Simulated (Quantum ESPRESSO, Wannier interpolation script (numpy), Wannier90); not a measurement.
# Berry curvature and Hall response of 1T ScF2 monolayer, part 2 of 3

Aim: the intrinsic anomalous Hall and Nernst conductivities of 1T ScF2 monolayer, and how far they are converged.

Quantum ESPRESSO and Wannier90; PBE, plane waves, spinors with spin–orbit coupling; Wannier interpolation.

So far. Step 3 (Relaxation): Over 11 geometries the lattice constant goes from 3.191 to 3.225 Å and the thickness between the outer atoms from 2.34 to 2.29 Å; the total force ends at 0.19 eV/Å. Step 4 (SCF on spinors): The run ends ferromagnetic, in the typed pattern.

### 8. Wannier90

Level of this step: PBE plane-wave DFT on spinors with spin-orbit coupling, PseudoDojo norm-conserving fully relativistic potentials; Wannier functions (Wannier90).

Wannier90 first disentangles the subspace, then fixes the gauge.

Contents of w.win:

```
num_wann = 28
num_bands = 94
exclude_bands = 1-8
dis_win_max = 23.03
dis_froz_max = 3.3
dis_num_iter = 200
dis_conv_tol = 1e-7
dis_mix_ratio = 0.8
num_iter = 200
conv_tol = 1e-6
conv_window = 4
num_print_cycles = 50
guiding_centres = true
spinors = true
spn_formatted = true
write_u_matrices = true
begin projections
f=0.000000,0.000000,0.500000:s;d
f=0.333333,0.666667,0.573376:s;p
f=0.666667,0.333333,0.426624:s;p
end projections
begin unit_cell_cart
ang
 3.22534843 0.00000000 0.00000000
 -1.61267422 2.79323368 0.00000000
 0.00000000 0.00000000 15.62000000
end unit_cell_cart
begin atoms_frac
Sc 0.00000000 0.00000000 0.50000000
F 0.33333333 0.66666667 0.57337605
F 0.66666667 0.33333333 0.42662395
end atoms_frac
mp_grid = 5 5 1
begin kpoints
 0.0000000000 0.0000000000 0.0000000000
 0.0000000000 0.2000000000 0.0000000000
 0.0000000000 0.4000000000 0.0000000000
 ... (the rest of the uniform mesh)
end kpoints
```

Launch:

```console
OMP_NUM_THREADS=1 mpirun -n 4 wannier90.x w > wannier90.out
```

Log:

```text
[excerpt: banners, tables of k-points and intermediate centres left out]
                                    SYSTEM
                                    ------
                              Lattice Vectors (Ang)
                    a_1     3.225348   0.000000   0.000000
                    a_2    -1.612674   2.793234   0.000000
                    a_3     0.000000   0.000000  15.620000
                   Unit Cell Volume:     140.72295  (Ang^3)
                        Reciprocal-Space Vectors (Ang^-1)
                    b_1     1.948064   1.124715  -0.000000
                    b_2     0.000000   2.249431   0.000000
                    b_3     0.000000  -0.000000   0.402253
 *----------------------------------------------------------------------------*
 |   Site       Fractional Coordinate          Cartesian Coordinate (Ang)     |
 +----------------------------------------------------------------------------+
 | sc   1   0.00000   0.00000   0.50000   |    0.00000   0.00000   7.81000    |
 | f    1   0.33333   0.66667   0.57338   |   -0.00000   1.86216   8.95613    |
 | f    2   0.66667   0.33333   0.42662   |    1.61267   0.93108   6.66387    |
 *----------------------------------------------------------------------------*
                                ------------
                                K-POINT GRID
                                ------------
             Grid size =  5 x  5 x  1      Total points =   25
 *---------------------------------- MAIN ------------------------------------*
 |  Number of Wannier Functions               :                28             |
 |  Number of Objective Wannier Functions     :                28             |
[... cut ...]
[... further iterations ...]
    100    -0.173E-03     0.4140906016       32.7206856355       4.29  <-- CONV
    150    -0.801E-03     0.3091081282       32.6459425883       4.69  <-- CONV
    200    -0.279E-02     0.5116704680       32.5556657320       5.09  <-- CONV
 Final State
  WF centre and spread    1  (  0.000019, -0.000006,  7.809955 )     3.55151675
  WF centre and spread    2  (  0.000021, -0.000044,  7.809919 )     3.72095479
  WF centre and spread    3  (  0.000001, -0.000001,  7.809996 )     1.06878714
  WF centre and spread    4  (  0.000000,  0.000000, -7.809996 )     1.06016571
  WF centre and spread    5  (  0.001846,  0.006902, -7.809982 )     2.88970472
  WF centre and spread    6  ( -0.004707, -0.001550, -7.809949 )     3.27098073
  WF centre and spread    7  ( -0.000304,  0.000687, -7.809982 )     1.36343796
  WF centre and spread    8  ( -0.000222,  0.000109, -7.809972 )     1.47913047
  WF centre and spread    9  ( -0.000066,  0.000021, -7.809993 )     1.21719574
  WF centre and spread   10  (  0.000005,  0.000043,  7.809990 )     1.20864241
  WF centre and spread   11  (  0.000035, -0.000023, -7.810000 )     1.21052269
  WF centre and spread   12  ( -0.000059,  0.000065, -7.809997 )     1.23826020
  WF centre and spread   13  ( -0.000467,  1.872102, -6.918039 )     0.62689398
  WF centre and spread   14  (  0.000711,  1.872992, -6.970522 )     0.72627052
  WF centre and spread   15  ( -0.000031,  1.862904, -6.460800 )     0.50609508
  WF centre and spread   16  (  0.000059,  1.863511, -6.443173 )     0.49449725
  WF centre and spread   17  (  0.000531,  1.865042, -6.685432 )     0.57481021
  WF centre and spread   18  ( -0.000839,  1.867002, -6.683487 )     0.56511447
  WF centre and spread   19  (  0.000013,  1.848657, -6.685778 )     0.57820861
  WF centre and spread   20  ( -0.000022,  1.845468, -6.683786 )     0.56627065
  WF centre and spread   21  (  1.612388,  0.925011,  6.918107 )     0.62693907
  WF centre and spread   22  (  1.613591,  0.917957,  6.970446 )     0.72623234
  WF centre and spread   23  (  1.612657,  0.930576,  6.460763 )     0.50608805
  WF centre and spread   24  (  1.612751,  0.929554,  6.443205 )     0.49450048
  WF centre and spread   25  (  1.613008,  0.928169,  6.685432 )     0.57472709
  WF centre and spread   26  (  1.611594,  0.926328,  6.683492 )     0.56547881
  WF centre and spread   27  (  1.612660,  0.940255,  6.685754 )     0.57833361
  WF centre and spread   28  (  1.612652,  0.950506,  6.683814 )     0.56590614
  Sum of centres and spreads ( 12.897824, 22.352238,-31.240015 )    32.55566571
         Spreads (Ang^2)       Omega I      =    26.030680792
        ================       Omega D      =     0.290737355
                               Omega OD     =     6.234247585
    Final Spread (Ang^2)       Omega Total  =    32.555665732
 Writing checkpoint file w.chk... done
 *---------------------------------------------------------------------------*
 |                               PLOTTING                                    |
 *---------------------------------------------------------------------------*
 *===========================================================================*
 *===========================================================================*
 All done: wannier90 exiting
```

Read from the output:

```yaml
gauge_invariant_spread: 26.03 Å²
diagonal_spread: 0.2907 Å²
off_diagonal_spread: 6.234 Å²
total_spread: 32.56 Å²
```

### 9. Check of the interpolation

Before any sum the model is held against the path.

Contents of w.win:

```
(the same file with)
geninterp = true
```

Launch:

```console
OMP_NUM_THREADS=1 postw90.x w > geninterp.out
```

Log:

```text
[excerpt: banners, tables of k-points and intermediate centres left out]
                                    SYSTEM
                                    ------
                              Lattice Vectors (Ang)
                    a_1     3.225348   0.000000   0.000000
                    a_2    -1.612674   2.793234   0.000000
                    a_3     0.000000   0.000000  15.620000
                   Unit Cell Volume:     140.72295  (Ang^3)
                        Reciprocal-Space Vectors (Ang^-1)
                    b_1     1.948064   1.124715  -0.000000
                    b_2     0.000000   2.249431   0.000000
                    b_3     0.000000  -0.000000   0.402253
 *----------------------------------------------------------------------------*
 |   Site       Fractional Coordinate          Cartesian Coordinate (Ang)     |
 +----------------------------------------------------------------------------+
 | sc   1   0.00000   0.00000   0.50000   |    0.00000   0.00000   7.81000    |
 | f    1   0.33333   0.66667   0.57338   |   -0.00000   1.86216   8.95613    |
 | f    2   0.66667   0.33333   0.42662   |    1.61267   0.93108   6.66387    |
 *----------------------------------------------------------------------------*
 *-------------------------------- POSTW90 -----------------------------------*
 |  Number of Wannier Functions               :                28             |
 |  Number of electrons per state             :                 1             |
 |  Scissor shift applied to conduction bands :             0.000             |
 |  Number of valence bands                   :       not defined             |
 |  Fermi energy (eV)                         :             0.000             |
 |  Output verbosity (1=low, 5=high)          :                 1             |
[... cut ...]
 *----------------------------------------------------------------------------*
 *----------------------------------------------------------------------------*
 *------------------------Generic Band Interpolation--------------------------*
 |  Compute Properties at given k-points      :                 T             |
 |  Calculate band gradients                  :                 F             |
 |  Write data into a single file             :                 T             |
 *----------------------------------------------------------------------------*
 *---------------------------------- K-MESH ----------------------------------*
 +----------------------------------------------------------------------------+
 |                    Distance to Nearest-Neighbour Shells                    |
 |                    ------------------------------------                    |
 |          Shell             Distance (Ang^-1)          Multiplicity         |
 |          -----             -----------------          ------------         |
 +----------------------------------------------------------------------------+
 | The b-vectors are chosen automatically                                     |
 | The following shells are used:                       1,  2                 |
 +----------------------------------------------------------------------------+
 |                        Shell   # Nearest-Neighbours                        |
 |                        -----   --------------------                        |
 |                          1               2                                 |
 |                          2               6                                 |
 +----------------------------------------------------------------------------+
 | Completeness relation is fully satisfied [Eq. (B1), PRB 56, 12847 (1997)]  |
 +----------------------------------------------------------------------------+
 |                  b_k Vectors (Ang^-1) and Weights (Ang^2)                  |
 |                  ----------------------------------------                  |
 |            No.         b_k(x)      b_k(y)      b_k(z)        w_b           |
 |            ---        --------------------------------     --------        |
 +----------------------------------------------------------------------------+
 |                           b_k Directions (Ang^-1)                          |
 |                           -----------------------                          |
 |            No.           x           y           z                         |
 |            ---        --------------------------------                     |
 +----------------------------------------------------------------------------+
 Reading restart information from file w.chk :
 written on   at 00:05:18 ... done
 *---------------------------------------------------------------------------*
 |                      Generic Band Interpolation routines                  |
 *---------------------------------------------------------------------------*
 |                                All done.                                  |
 *---------------------------------------------------------------------------*
 *===========================================================================*
 *===========================================================================*
 All done: postw90 exiting
```

Wannier model against the run's bands. The electronic bands at the labelled points (eV, zero at the Fermi level; # counts the bands kept):

```
point     #1    #2    #3    #4    #5
    Γ   0.10  0.11  0.12  0.47  0.54
    M  -0.91  0.01  1.06  1.33  1.68
    K   0.20  0.21  0.74  1.24  1.25
    Γ   0.10  0.11  0.12  0.47  0.54
```

The same for DFT:

```
point     #1    #2    #3    #4    #5
    Γ   0.10  0.11  0.12  0.47  0.54
    M  -0.92  0.01  1.08  1.37  1.70
    K   0.20  0.22  0.73  1.23  1.26
    Γ   0.10  0.11  0.12  0.47  0.54
```

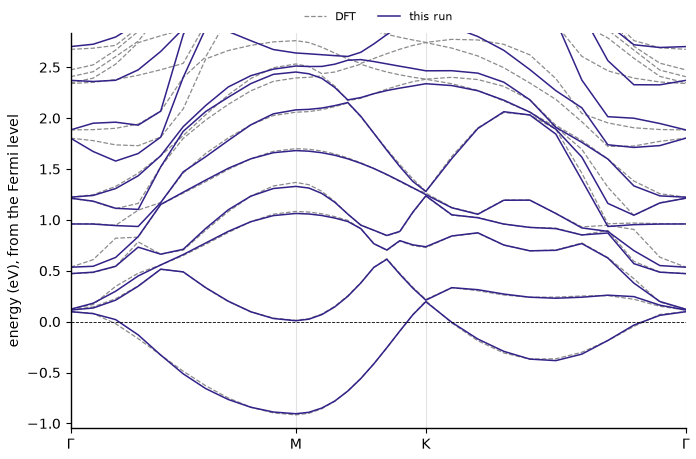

Electronic bands along the path; dashed: DFT.

This step gave:

```yaml
miss_along_the_path_near_the_fermi_energy_r_m_s: 0.0234 eV
miss_along_the_path_near_the_fermi_energy_largest: 0.1583 eV
```

(Continued in part 3 of 3.)

[Logs and program files are shortened in this print: banners, set-up blocks, solver, clock and traceback lines can be left out without a mark of their own.]

[Logs are printed without paths, hosts, clocks, repeated set-up lines and the standing remarks that a program may print on its own settings, such as how far it seeks lower states.]

[Hosts, paths, dates, database ids (printed as entryN), source tags and the programs' standing remarks are cut or masked in the printed files.]

[Where a cell is said to come from a database of computed structures, the database is the Materials Project.]

[Lattice constants of own cells that a recipe calls measured were typed without a cited source.]

[This study's Quantum ESPRESSO runs used version 7.5.]
